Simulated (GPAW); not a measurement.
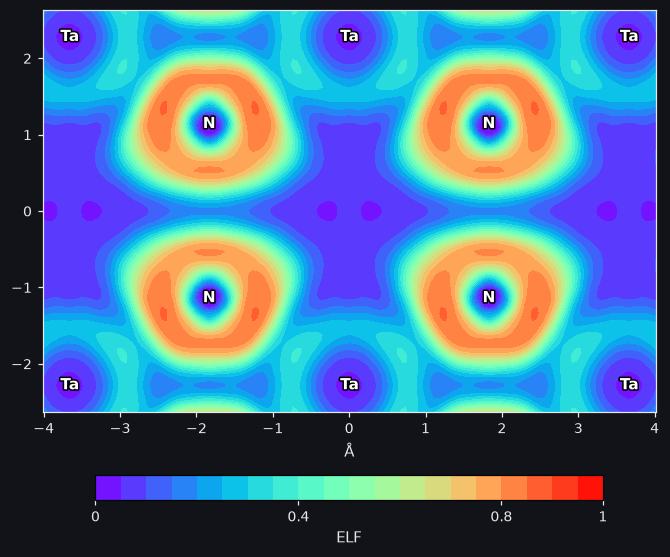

Figure 1: TaN. ELF on the (010) plane of the conventional cell.

Space group P4₂/mmc; a generated structure, not necessarily the stable one; built by placing these elements on a known structure type; computed pressure about −26 GPa in this cell.

Computed with GPAW, Kohn-Sham DFT of a periodic cell, MS2, GPAW PAW data sets (gpaw-data 1.2.1).

**Describe what can be read from this map.**

- The section cuts through Ta and N sites.
- Ta–N (2.16 Å): the ELF peaks at about 0.85 in the valence shell of N, 0.6 Å from its nucleus, and is about 0.30 at the midpoint.

The GPAW run behind this (4 atoms in its input) needed 94 s of wall time on one thread of AMD EPYC 9R45 (Zen 5). The host was shared, so the time is rough.
